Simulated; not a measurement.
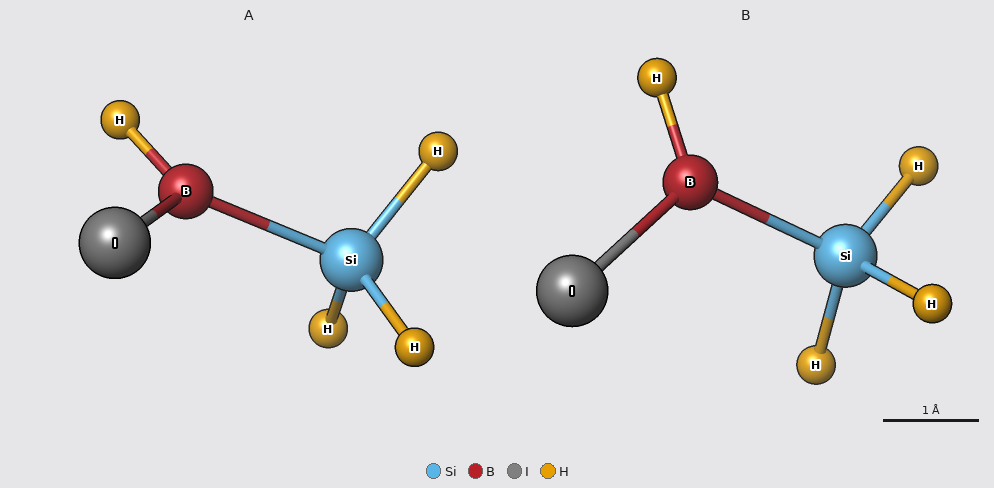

Two geometries of BSiH4I, drawn at one scale. One is the start of a relaxation, the other its converged end. Style: ball-and-stick. Shown from a free direction.

Level of theory: RKS PBE0-D4/def2-TZVP. (force threshold 0.005 eV/Å; at most 200 steps)

Which geometry has the lower energy?

Answer. Structure A is the relaxed one. The atom that moves furthest after the best rigid fit is the I atom (0.86 Å). Largest moves by element: I 0.86 Å, H 0.80 Å, B 0.16 Å, Si 0.05 Å. Among the contacts that change: B–Si 1.971 → 2.007 Å, H–Si 1.471 → 1.491 Å, B–H 1.172 → 1.192 Å, B–I 2.098 → 2.105 Å. Bond angles that change, for instance: B–Si–H 113.9° → 108.9°, H–Si–H 106.1° → 109.1°, B–Si–H 111.5° → 108.9°. Among other motions, groups turn about B–Si by about 60°. The energy falls by 1.13 kcal/mol in 28 accepted moves (33 points after the start). The largest force component goes from 0.46 to 0.00099 eV/Å. The line search rejected the trial steps at points 14, 15, 18, 21, 27 of the run, counted from 0. The forces were under the threshold at step 5 (counted from 0), but the run went on from there. The run took of the order of 110 core-seconds on a shared host.
